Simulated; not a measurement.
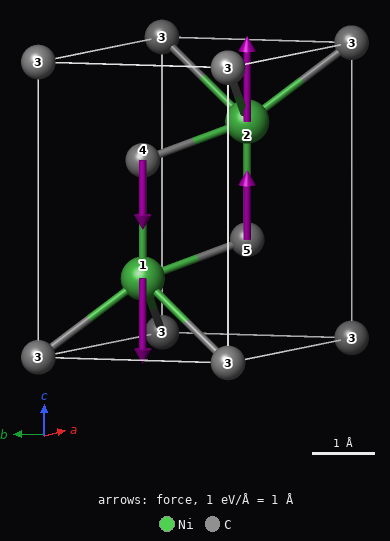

Starting geometry of a crystal of Ni$_{2}$C$_{3}$ (built on the A-type sesquioxide_164 type) (coarse preliminary run) with the computed forces as purple arrows. Style: ball-and-stick. Shown: the cell of the calculation, from a free direction.

Case: A-type sesquioxide type (P-3m1, No. 164).

All numbers below come from DFT PBE, scalar-relativistic, plane waves, PAW. (plane-wave cutoff 420 eV; k-point mesh 6 × 6 × 4; occupations gaussian; smearing width 0.1 eV; no spin polarisation; cell and atoms relaxed; force threshold 0.04 eV/Å; at most 70 steps)

Question: Is this structure relaxed? If not, where do the atoms go?

Answer: It isn't relaxed: the largest force vector, on Ni atoms, is 1.41 eV/Å. The atoms end up moving mostly along the starting forces (cosine between the two patterns 0.95). The largest moves relative to the cell, 1.18 Å, are those of C4 and C5. C4 goes along −c. Largest moves by element: C 1.18 Å, Ni 0.78 Å. Cell: a = b 3.128 → 2.560 Å (−18.1 %), c 4.866 → 8.099 Å (+66.4 %). Volume +11.5 %. Among the contacts that change: Ni1–C5 1.883 → 3.209 Å, Ni1–C4 1.946 → 2.838 Å, C4–C5 2.292 → 1.478 Å, Ni1–C3 2.164 → 1.908 Å. New near contacts form: C4–C5 (2.29 → 1.48 Å). Near contacts open: Ni1–C4 (1.95 → 2.84 Å), Ni1–C5 (1.88 → 3.21 Å), Ni2–C4 (1.88 → 3.21 Å), Ni2–C5 (1.95 → 2.84 Å). Bond angles that change, for instance: Ni1–C3–Ni1 92.6° → 84.3°, C3–Ni1–C3 92.6° → 84.3°, Ni1–C3–Ni2 87.4° → 95.7°. The space group stays P-3m1 (No. 164). After 24 accepted moves (30 points after the start) the energy has fallen by 1185 meV per atom. Largest force component: 1.4 eV/Å at the start, 0.0021 eV/Å at the end. Pressure: 14.24 GPa at the start and 0.01 GPa at the end. The line search rejected the trial steps at points 9, 24 of the run, counted from 0. At 4 points the geometry stayed and the basis and grid were re-selected for the new cell (energy shift of 89.8 meV per atom at most each time). The run took 63 s on 1 thread of Arm Neoverse V2, on a shared host, peak memory 0.32 GiB.
